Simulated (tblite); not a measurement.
```xyz
18
charge 0, multiplicity 1
C     2.7939   -0.1804   -0.0430
C     1.6924    0.5361   -0.2498
C     0.3762   -0.0042   -0.0358
C    -0.8299    0.6235   -0.0754
C    -1.0752    2.0669   -0.3518
C    -1.9739   -0.2294    0.2050
C    -1.6561   -1.5003    0.4826
F    -2.5250   -2.4697    0.7679
P     0.1378   -1.7865    0.2812
S     0.6687   -3.0954   -1.0317
H     2.7323   -1.2057    0.2952
H     3.7792    0.2156   -0.2132
H     1.7607    1.5610   -0.5885
H    -1.7141    2.1705   -1.2287
H    -1.5981    2.5186    0.4910
H    -0.1525    2.6117   -0.5222
H    -2.9786    0.1607    0.1988
H     0.5534   -1.9867    1.6065
```

What structure does this define?

It has 18 atoms: 7 carbon, 8 hydrogen, 1 fluorine, 1 phosphorus and 1 sulfur (C7H8FPS). SMILES: `C=CC1=C(C)C=C(F)[P@H]1=S`. Independent rings (smallest set): 1 of 5 members. Among its groups: alkene, C–F bond. This geometry has C1 symmetry. Coordination, clear cases only: 6 C trigonal planar; 1 C tetrahedral.

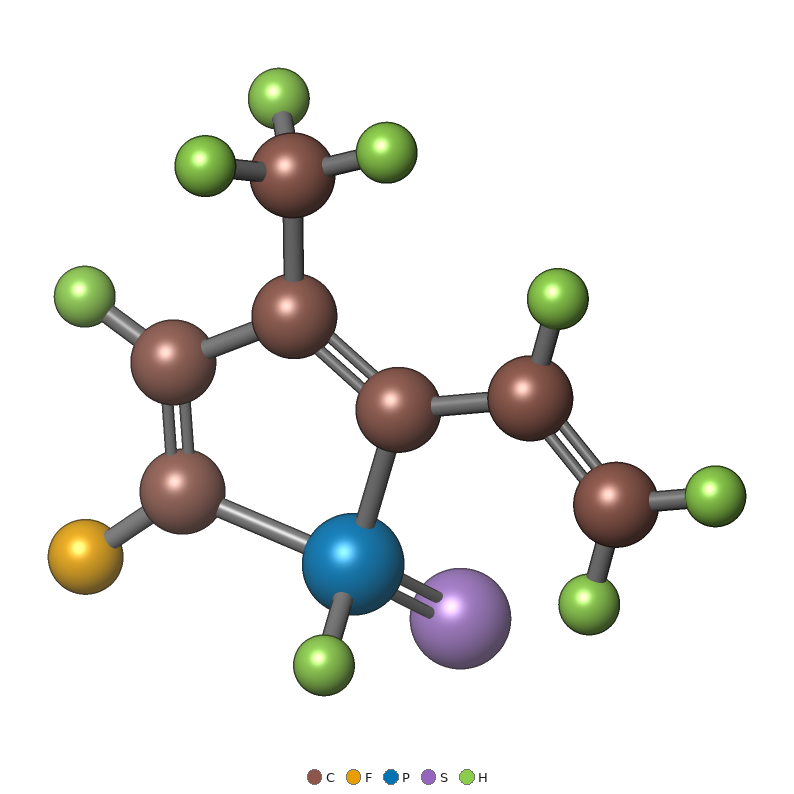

The picture comes from a calculation with tblite.

Time and hardware: the GFN2-xTB harmonic vibrations run behind this (18 atoms in its input) took 0.95 s on one thread of Intel Xeon Platinum 8488C, with a peak memory of 0.18 GiB. The host was shared, so the time is rough.
